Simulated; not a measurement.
## Run report: Mt, atomic calculation

Atomic meitnerium (Mt) in the configuration [Rn] 5f14 6d8 7s1. Computed at this level: scalar-relativistic Kohn-Sham, PBE, spin-unpolarised, spherical densities, finite nucleus (the in-house radial solver).

The input:
```
Z 109
configuration [Rn] 5f14 6d8 7s1
relativity scalar-relativistic
functional pbe,pbe
spin unpolarised
nucleus finite rms 6.0196 fm
c 137.035999084
```

Energies in input and log are in hartree, lengths in bohr (the nuclear radius in fm).

Hardware: 1 CPU thread, shared host.

Log:
```
1s      1   2.0000       -6558.60870984
2s      1   2.0000       -1317.15529903
2p      1   6.0000       -1008.87407818
3s      1   2.0000        -350.07019242
3p      1   6.0000        -267.46196085
3d      1  10.0000        -214.27411462
4s      1   2.0000         -98.18110921
4p      1   6.0000         -71.41608704
4d      1  10.0000         -51.15965440
4f      1  14.0000         -31.91956081
5s      1   2.0000         -24.53114304
5p      1   6.0000         -15.70847992
5d      1  10.0000          -8.44413612
5f      1  14.0000          -1.78372349
6s      1   2.0000          -4.06197077
6p      1   6.0000          -1.81175327
6d      1   8.0000          -0.18578262
7s      1   1.0000          -0.27976273
Etot -43589.24077739992
Ekin 56377.356034673794
Encl -114999.04790040843
Eh 15680.193808465261
Exc -647.742720130545
err 2.0037259072598243e-09
it 15
```

Orbitals:

```tsv
orbital	occupation	energy (eV)	⟨r⟩ (bohr)	outer maximum (bohr)
1s	2	−178468.8	0.01033	0.00567
2s	2	−35841.6	0.04335	0.0362
2p	6	−27452.9	0.04307	0.0331
3s	2	−9525.9	0.1129	0.104
3p	6	−7278.0	0.1216	0.112
3d	10	−5830.7	0.1120	0.0925
4s	2	−2671.6	0.2410	0.231
4p	6	−1943.3	0.2683	0.256
4d	10	−1392.1	0.2770	0.259
4f	14	−868.575	0.2639	0.219
5s	2	−667.526	0.4786	0.463
5p	6	−427.450	0.5509	0.527
5d	10	−229.777	0.6250	0.581
6s	2	−110.532	0.9997	0.931
6p	6	−49.300	1.262	1.13
5f	14	−48.538	0.7757	0.654
7s	1	−7.613	2.738	2.30
6d	8	−5.055	2.037	1.55
```

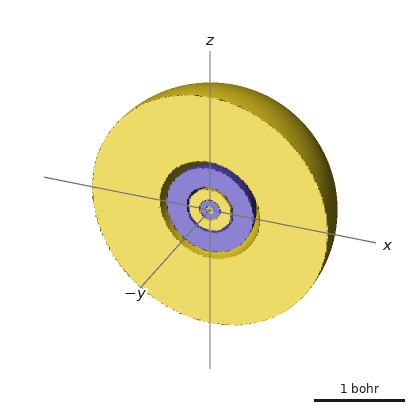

*One occupied orbital is shown. The surface of constant |ψ| that holds about 90 % of the electron is drawn, yellow where ψ is positive and blue where it is negative, with the half in front of the xz plane cut away and the cut face painted. The radial function comes from the spherical calculation and is multiplied by a real spherical harmonic; the overall sign is chosen so that the largest lobe of P(r) is positive; at the scalar-relativistic level it is the large component.*

It is 6s. It has no angular node and 5 radial nodes, at r = 0.0108, 0.0471, 0.123, 0.266 and 0.557 bohr; only the outer 3 can be made out at this scale. The outermost maximum of P² lies at 0.931 bohr, ⟨r⟩ = 1.00 bohr, 90 % of the charge lies within 1.41 bohr, and the eigenvalue is −110.5 eV, with 2 electrons in the shell.

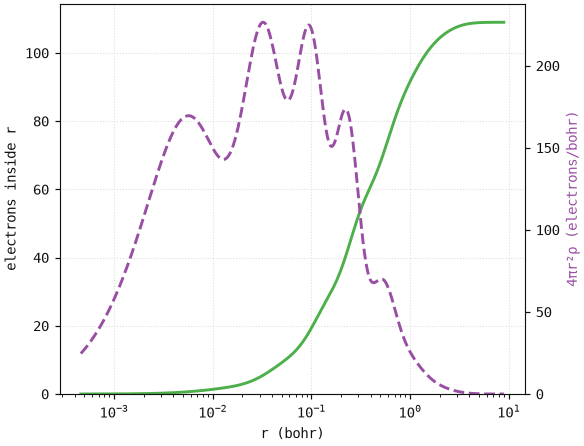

*The number of electrons inside radius r (solid) and the radial density 4πr²ρ (dashed).*

The count levels off at 109 electrons. Half of them lie within 0.321 bohr, 90 % within 1.33 bohr and 99 % within 3.19 bohr. The radial density has minima at 0.0129, 0.0579, 0.161 and 0.428 bohr, where the count stands at 1.8, 10.6, 30.3 and 62.8; these part the shells that the density resolves.

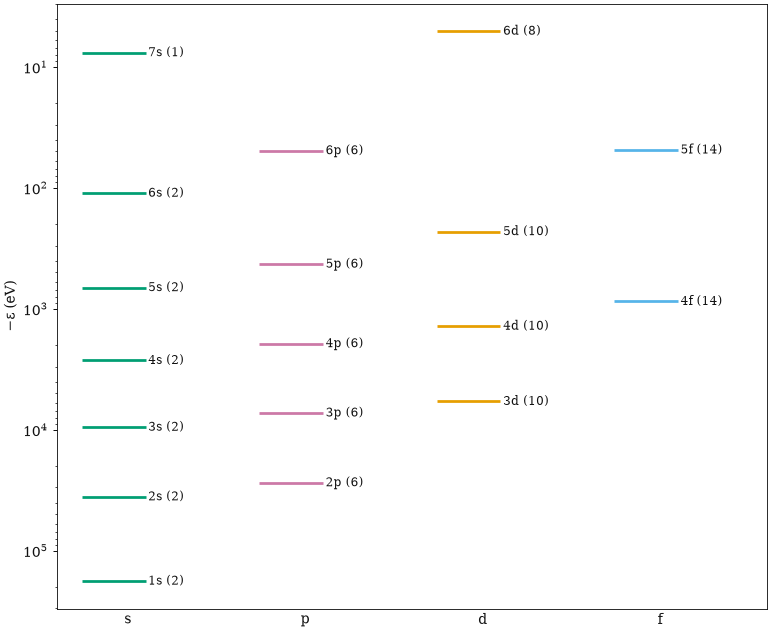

*All occupied levels, on a logarithmic scale of binding energy, are drawn (occupations in brackets).*

The highest occupied level is 6d at −5.06 eV. The highest 4 occupied levels, from the top down, are 6d (−5.06 eV), 7s (−7.61 eV), 5f (−48.5 eV), 6p (−49.3 eV).

Results in brief:

| quantity | value |
| --- | --- |
| outcome | converged |
| total energy | −43589.2408 hartree |
| kinetic energy | 56377.3560 hartree |
| electron–nucleus energy | −114999.0479 hartree |
| Hartree energy | 15680.1938 hartree |
| exchange–correlation energy | −647.742720 hartree |
| radius at density 0.001 e/bohr³ | 4.52 bohr |
| SCF iterations | 15 |

Time and hardware: the run behind this took 0.22 s on one thread (processor not recorded).
